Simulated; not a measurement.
# λ, α²F and ρ(T) of Pd-Os-Pd stack of (111) layers, part 2 of 3

Question: is the lattice of Pd-Os-Pd stack of (111) layers stable, and if so, what are its coupling constant and resistivity?

DFT PBEsol, scalar-relativistic, plane waves, PAW; PAW set soft_1.

So far. Step 3 (Relaxing tightly for phonons): Little changed from the start: no atom moved by 0.005 Å and no cell edge by 0.1 %.

### 4. Phonons: q 2×2×1, k 8×8×1

Before any scattering is computed, the phonons show whether the structure is a minimum.

Contents of input.yaml:

```yaml
crystal:
  lattice:
    - [2.69788099, 0.0, 0.0]
    - [-1.348940495, 2.3364334737, 0.0]
    - [0.0, 0.0, 32.6490652006]
  atoms:
    - { symbol: Pd, position: [0.0, 0.0, 0.1694703722] }
    - { symbol: Os, position: [0.3333333333, 0.6666666667, 0.2362170234] }
    - { symbol: Pd, position: [0.6666666667, 0.3333333333, 0.3029636747] }
  periodic: [true, true, false]
kpoints:
  mp_grid: { grid: [8, 8, 1] }
hamiltonian:
  xc: pbesol
  pseudopotentials: { kind: paw, paw: { folder: soft_1 }, xc_functional: pbe }
scf:
  occupations: { method: methfessel_paxton, width: 0.2 }
output:
  eigenvalues: true
phonons:
  method: dfpt
  qmesh: [2, 2, 1]
  temperatures: { t_max: 1000, t_step: 50 }
  qpath:
    path:
      - [0.0, 0.0, 0.0]
      - [0.5, 0.0, 0.0]
      - [0.33333333, 0.33333333, 0.0]
      - [0.0, 0.0, 0.0]
    npoints: 10
```

The run is started by

```bash
$ dft run input.yaml --threads 4 --pin off --max-ram 12288MiB --backend cpu --events-out ev --progress --plain --runs-dir out
```

Numbers of over 12 decimals in the logs are rounded to 6 here.

The log of the run:

```text
Warning: crystal.symmetry: narrowed to the stabiliser of the run's FFT grids — unitary ops 12 → 6. A phonons.method: dfpt run fills in the rows of the dynamical matrix that it does not solve by its symmetry operations, which is exact only for operations that map its FFT grids onto themselves: filled in by any other, the frequencies could depend on the order in which like atoms are typed, or, by more than the grids' own error, on where the crystal sits among the grids' points. Excluded: 6 operations. The run can therefore solve more perturbations, solve them on more k-points, or both, and cost more. [rest of the remark cut]
[...]
Crystal: 3 atoms, lattice volume = 205.801 Å³
Basis set: ecut = 420 eV, 4063 PW (Γ), exchange–correlation on 40×40×450 points (8 copies of the dense FFT grid, shifted against one another)
Bands: 32, of which v1, the nominal top of the filled ones, is band 26 counted from 1 (25 counted from 0)
Symmetry: 12 space group operations
k-points: 10 of 64 (irreducible under 6 space group operations, time reversal used)
[...]
SCF iter   1: F=—  HF=-25072.299078 eV  |F-HF|=—  |Δ(HF+E_count)|=         —  Δρ=1.36e-1  dr2=1.05e2  ethr=3.10e-3  ⟨swp⟩=17.1  Hψ=2635  notcnv=0
[...]
SCF iter  15: F=-25063.848542 eV  HF=-25063.848542 eV  |F-HF|=5.82e-11  |Δ(HF+E_count)|=  3.20e-10  S|Δr|=    0.00e0  Δρ=4.21e-8  dr2=4.14e-12  ethr=1.00e-12  ⟨swp⟩=22.8  Hψ=3047  notcnv=0
SCF 1 converged in 15 iterations: F = -25063.848542 eV  dr2 = 4.14e-12
[...]
phonons: the bands overlap, so this run is a metal and interpolates without the dipole-dipole term. If the crystal is really an insulator or semiconductor, its LO-TO splitting is missing
NSCF: frozen V_eff on 10 k-points
[...]
DFPT response loops at q = (0, 0, 0) (fractional): preconditioner auto → none (partly filled bands, converged f_vac=0.748); β = 0.50; Broyden in place of MSR1
[...]
SCF converged after 15 iterations
Stability not checked: this state was not tested for a lower state beside it, because cold or Methfessel-Paxton smearing, or corrected tetrahedra, fill the levels in a way that the test cannot read (fill_not_monotonic; see scf.lower_state_search)
Free energy (F): -25063.848542 eV
[...]
Internal energy: -25063.843235 eV  (E = F + TS)
E sigma→0 (E₀):  -25063.847215 eV
Entropy (-TS):   -0.005307 eV (-1.769 meV/atom)
Fermi energy:    -4.986870 eV
[...]
--- Band table (eV; the first three rows and the last of 10) ---
  k-point 0: bands = [... 22 lower, -7.9227, -6.3653, -6.3653, -6.0777, -6.0777, -5.6174, -4.2972, -4.0582, ... 2 higher]
  k-point 1: bands = [... 22 lower, -7.5787, -7.1707, -6.5772, -6.5698, -5.9154, -5.1906, -4.4562, -4.0740, ... 2 higher]
  k-point 2: bands = [... 22 lower, -6.8928, -6.7143, -6.6202, -6.6087, -5.0449, -5.0034, -4.1411, -2.8823, ... 2 higher]
  k-point 9: bands = [... 22 lower, -6.7874, -5.6959, -5.4083, -5.2791, -4.0991, 0.6461, 0.7208, 1.7324, ... 2 higher]
--- Phonons (Γ-DFPT): 6 representative perturbations + reference (Σ response iterations 26) ---
  ASR residual: 9.487e-5 → 0.000e0 eV/Å²; symmetrization residual: 4.334e-5 eV/Å²
  The last average, over the group as it would stand without the narrowing to the FFT grids, took up to 2.104e-5 eV/Å² of the zone centre's force constants
  ASR residual per site (eV/Å²): 9.49e-5 2.44e-5 6.03e-5
  Γ frequencies (cm⁻¹): 0.00 0.00 0.00 75.76 75.76 103.60 103.60 150.35 190.79
--- Phonons (arbitrary-q DFPT): 2 irreducible q on the 2×2×1 mesh ---
  q = [0.0000, 0.0000, 0.0000] (star 1, of the zone-centre solve; hermiticity 6.45e-6, symmetrization 2.17e-12, taken by the last average 1.56e-6): -0.00 0.00 0.00 75.76 75.76 103.60 103.60 150.35 190.79
  q = [0.0000, -0.5000, 0.0000] (star 3, 9 solved perturbations on 21 of 64 k-point pairs; hermiticity 4.09e-6, symmetrization 7.88e-10, taken by the last average 1.22e-6): -134.59 -93.70 63.47 145.50 147.99 149.87 153.87 227.98 231.29
  sum rule: each row above includes the acoustic sum rule's correction from the zone centre's row sums; it moved no ω² by more than (0.49 cm⁻¹)²
  mesh force constants: q→R imaginary residual 1.98e-17; ASR residual 9.487e-5 → 0.000e0 eV/Å²; symmetrization residual 3.553e-15 eV/Å²
  interpolated dispersion: 31 rows × 9 modes
  density of states and harmonic sums: on the 26×26×1 q-mesh, interpolated from the force constants of a 2×2×1 supercell (no non-analytic term)
  largest difference from the sums on the solved wave vectors: F 6.74e-2 eV, S 8.95e-5 and C_V 2.26e-5 eV/K
  zero-point energy: 0.063671 eV/cell   skipped modes (ω ≤ 0): 139, of them read as no rigid motion or as one in doubt: 136 (1.988e0 modes/cell left out, lowest -139.18 cm⁻¹)   left out of the sums: 2.21e-1 of the cell's modes: C_V's classical limit lies that fraction below 3 k_B per atom; for a crystal, a wire or a layer, F and S can be off by more, and a phonons.interpolated_qmesh denser along its periods is the remedy for the sampling
```

Run time: 77 s. Hardware: 4 threads of Arm Neoverse V1, shared host; peak memory 0.92 GiB; 4.8 min of CPU time.

Numbers from this step:

```yaml
share_of_imaginary_modes_in_the_plain_interpolation_between_solved_wavevectors: 0.2207
highest_frequency_solved_or_plainly_interpolated: 231.3 cm⁻¹
```

Solved on the 2×2×1 mesh alone; all other wavevectors are interpolated. Phonon branches along the path, in cm⁻¹:

| point | branch 1 | branch 2 | branch 3 | branch 4 | branch 5 | branch 6 | branch 7 | branch 8 | branch 9 |
| --- | --- | --- | --- | --- | --- | --- | --- | --- | --- |
| Γ | 0 | 0 | 0 | 76 | 76 | 104 | 104 | 150 | 191 |
| M | -135 | -94 | 64 | 146 | 148 | 150 | 154 | 228 | 231 |
| K | -139 | -72 | -72 | 153 | 153 | 202 | 203 | 204 | 204 |
| Γ | 0 | 0 | 0 | 76 | 76 | 104 | 104 | 150 | 191 |

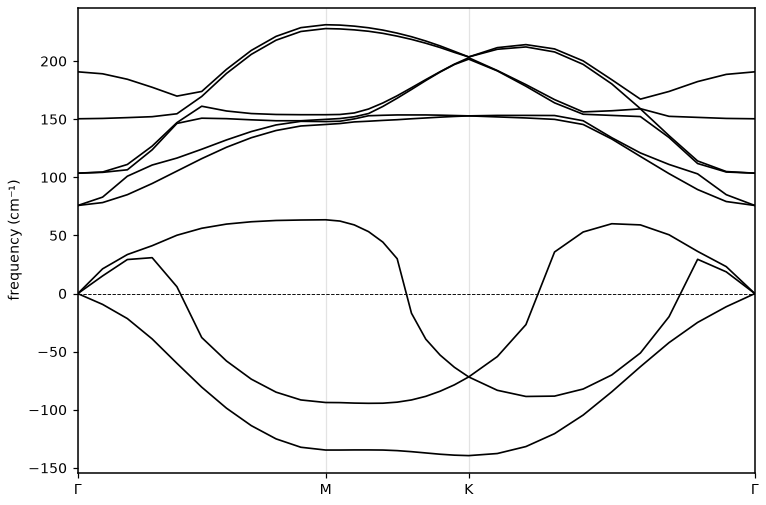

Phonon branches along the path.

Lowest modes at the softest wavevector of the mesh. Modes at q = (0.500, 0.000, 0.000), with each element's share of the kinetic energy (negative means imaginary):

| mode | frequency (cm⁻¹) | Pd % | Os % |
| --- | --- | --- | --- |
| 1 | -134.6 | 6 | 94 |
| 2 | -93.7 | 7 | 93 |
| 3 | 63.5 | 5 | 95 |
| 4 | 145.5 | 100 | 0 |
| 5 | 148.0 | 88 | 12 |
| 6 | 149.9 | 95 | 5 |

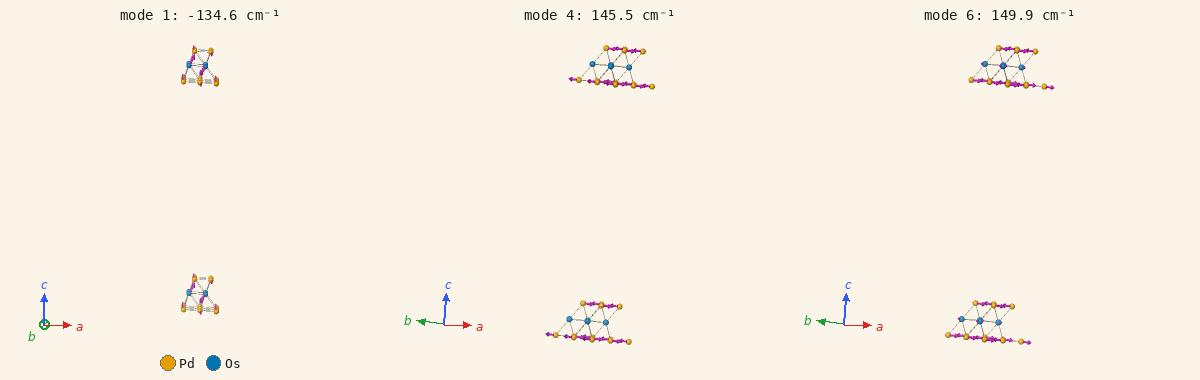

Displacement patterns of modes 1, 4 and 6 at q = (0.500, 0.000, 0.000); arrows are exaggerated. 2×2×2 cells are drawn. Some periodic images of atoms are drawn too.

Among the solved wavevectors the lowest mode, translations apart, is -135 cm⁻¹, imaginary.

### 5. Phonons by linear response: q 3×3×1, k 9×9×1

An imaginary mode on so few k-points may come from the sampling, so the phonons are repeated with another q and k mesh.

input.yaml: that of step 4 with these lines changed.

```diff
@@ -11,3 +11,3 @@
 kpoints:
-  mp_grid: { grid: [8, 8, 1] }
+  mp_grid: { grid: [9, 9, 1] }
 hamiltonian:
@@ -21,3 +21,3 @@
   method: dfpt
-  qmesh: [2, 2, 1]
+  qmesh: [3, 3, 1]
   temperatures: { t_max: 1000, t_step: 50 }
```

The log of the run:

```text
[...]
Crystal: 3 atoms, lattice volume = 205.801 Å³
Basis set: ecut = 420 eV, 4063 PW (Γ), exchange–correlation on 40×40×450 points (8 copies of the dense FFT grid, shifted against one another)
Bands: 32, of which v1, the nominal top of the filled ones, is band 26 counted from 1 (25 counted from 0)
Symmetry: 12 space group operations
k-points: 12 of 81 (irreducible under 6 space group operations, time reversal used)
[...]
SCF iter   1: F=—  HF=-25072.188623 eV  |F-HF|=—  |Δ(HF+E_count)|=         —  Δρ=1.36e-1  dr2=1.03e2  ethr=3.10e-3  ⟨swp⟩=14.3  Hψ=3087  notcnv=0
[...]
SCF iter  15: F=-25063.898795 eV  HF=-25063.898795 eV  |F-HF|=2.18e-10  |Δ(HF+E_count)|=   1.32e-9  S|Δr|=    0.00e0  Δρ=3.11e-8  dr2=3.33e-12  ethr=1.00e-12  ⟨swp⟩=22.3  Hψ=3509  notcnv=0
SCF 1 converged in 15 iterations: F = -25063.898795 eV  dr2 = 3.33e-12
[...]
WARN: eigensolver did not converge (k=0): 1 band(s) unlocked after 2 eigensolves, warm-restarted (20 sweeps on the last) at ethr=1.89e-12 eV (storage-precision floor; scheduled 1.00e-12 eV) (lowest unlocked band 31, counted from 0; max residual 1.62e-3 eV among the unlocked bands, 1.62e-3 eV over every band; other slots of this pass that fall short are told together in one closing line; warning suppressed until the next SCF loop or pass starts)
WARN: eigensolver did not converge in 8 slots of this pass, the one above among them; of largest residual over every band (k=7): 1 band(s) unlocked (lowest unlocked band 31, counted from 0; max residual 1.87e-2 eV among the unlocked bands, 1.87e-2 eV over every band); of lowest unlocked band (k=0): band 31
[...]
SCF converged after 15 iterations
[...]
Free energy (F): -25063.898795 eV
[...]
Internal energy: -25063.905215 eV  (E = F + TS)
E sigma→0 (E₀):  -25063.900400 eV
Entropy (-TS):   0.006419 eV (2.140 meV/atom)
Fermi energy:    -4.921985 eV
[...]
--- Band table (eV; the first three rows and the last of 12) ---
  k-point 0: bands = [... 22 lower, -7.6613, -6.2120, -6.2120, -5.8750, -5.8750, -5.5112, -4.1777, -3.8338, ... 2 higher]
  k-point 1: bands = [... 22 lower, -7.3967, -6.9429, -6.3771, -6.2968, -5.7370, -5.0007, -4.4803, -3.8483, ... 2 higher]
  k-point 2: bands = [... 22 lower, -6.8569, -6.8066, -6.5701, -6.5396, -5.0724, -4.9427, -3.9053, -3.1178, ... 2 higher]
  k-point 11: bands = [... 22 lower, -6.0516, -6.0516, -5.2307, -5.2307, -3.8897, 1.2333, 2.2633, 2.2633, ... 2 higher]
[...]
ASR residual: 7.022e-5 → 0.000e0 eV/Å²; symmetrization residual: 4.347e-5 eV/Å²
[...]
ASR residual per site (eV/Å²): 1.31e-5 7.24e-6 7.02e-5
  Γ frequencies (cm⁻¹): 0.00 0.00 0.00 72.20 72.20 100.63 100.63 152.72 197.35
--- Phonons (arbitrary-q DFPT): 3 irreducible q on the 3×3×1 mesh ---
[...]
q = [0.3333, 0.3333, 0.0000] (star 2, 6 solved perturbations in 192 linear systems a pass and spin channel, the states on 45 of 81 k-point pairs; hermiticity 1.76e-6, symmetrization 7.35e-7, taken by the last average 1.85e-6): 63.39 116.26 116.26 167.74 167.74 190.74 190.74 200.78 201.56
[...]
interpolated dispersion: 31 rows × 9 modes
[...]
zero-point energy: 0.077841 eV/cell   skipped modes (ω ≤ 0): 3   left out of the sums: 4.57e-4 of the cell's modes: C_V's classical limit lies that fraction below 3 k_B per atom; for a crystal, a wire or a layer, F and S can be off by more, and a phonons.interpolated_qmesh denser along its periods is the remedy for the sampling
```

The job ended after 3.1 min (4 threads; peak memory 1.2 GiB).

Numbers from this step:

| Quantity | Value |
| --- | --- |
| zero point energy | 0.07784 eV/cell |
| share of imaginary modes in the plain interpolation between solved wavevectors | 0 |
| highest frequency, solved or plainly interpolated | 230.2 cm⁻¹ |

Solved on the 3×3×1 mesh alone; all other wavevectors are interpolated. The phonon branches at the labelled points (cm⁻¹):

| point | branch 1 | branch 2 | branch 3 | branch 4 | branch 5 | branch 6 | branch 7 | branch 8 | branch 9 |
| --- | --- | --- | --- | --- | --- | --- | --- | --- | --- |
| Γ | 0 | 0 | 0 | 72 | 72 | 101 | 101 | 153 | 197 |
| M | 62 | 102 | 115 | 139 | 145 | 151 | 190 | 224 | 230 |
| K | 63 | 116 | 116 | 168 | 168 | 191 | 191 | 201 | 202 |
| Γ | 0 | 0 | 0 | 72 | 72 | 101 | 101 | 153 | 197 |

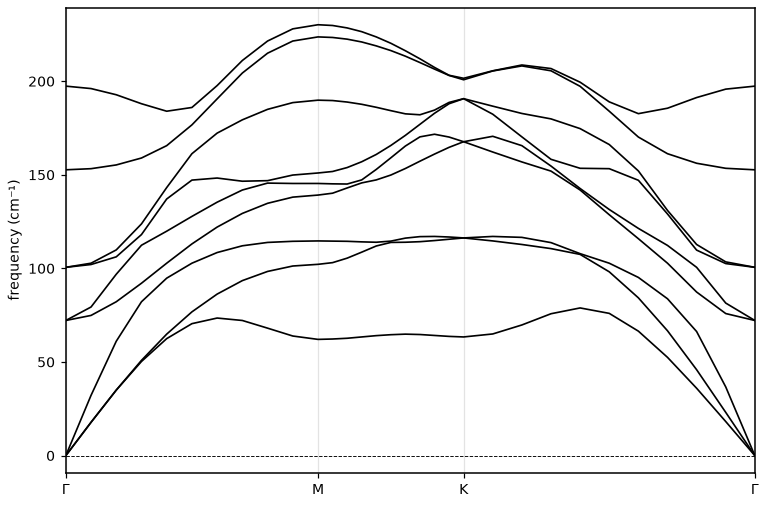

Phonon branches along the path.

Lowest modes at the softest wavevector of the mesh. The modes at q = (0.333, 0.333, 0.000) (shares of kinetic energy by element, %):

| mode | frequency (cm⁻¹) | Pd % | Os % |
| --- | --- | --- | --- |
| 1 | 63.4 | 0 | 100 |
| 2 | 116.3 | 53 | 47 |
| 3 | 116.3 | 53 | 47 |
| 4 | 167.7 | 52 | 48 |
| 5 | 167.7 | 52 | 48 |
| 6 | 190.7 | 95 | 5 |

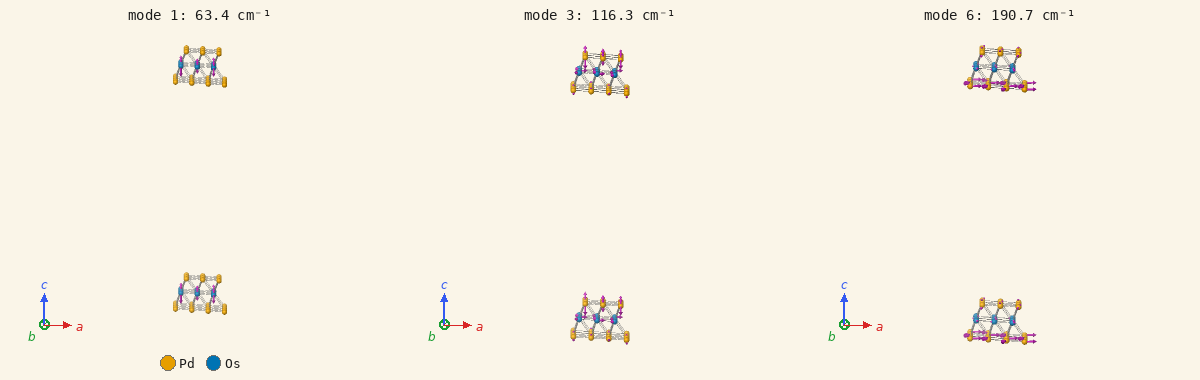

Displacement patterns of modes 1, 3 and 6 at q = (0.333, 0.333, 0.000); arrows are exaggerated. 3×3×2 cells are drawn. Some periodic images of atoms are drawn too.

Among the solved wavevectors the lowest mode, translations apart, is 63.4 cm⁻¹, so these are real on this k mesh. This mesh lacks the wavevector at which the coarser one was unstable.

[end of part 2 of 3]

[Logs are printed without paths, hosts, clocks, repeated set-up lines and the standing remarks that a program may print on its own settings, such as how far it seeks lower states.]

[Hosts, paths, dates, database ids (printed as entryN), source tags and the programs' standing remarks are cut or masked in the printed files.]
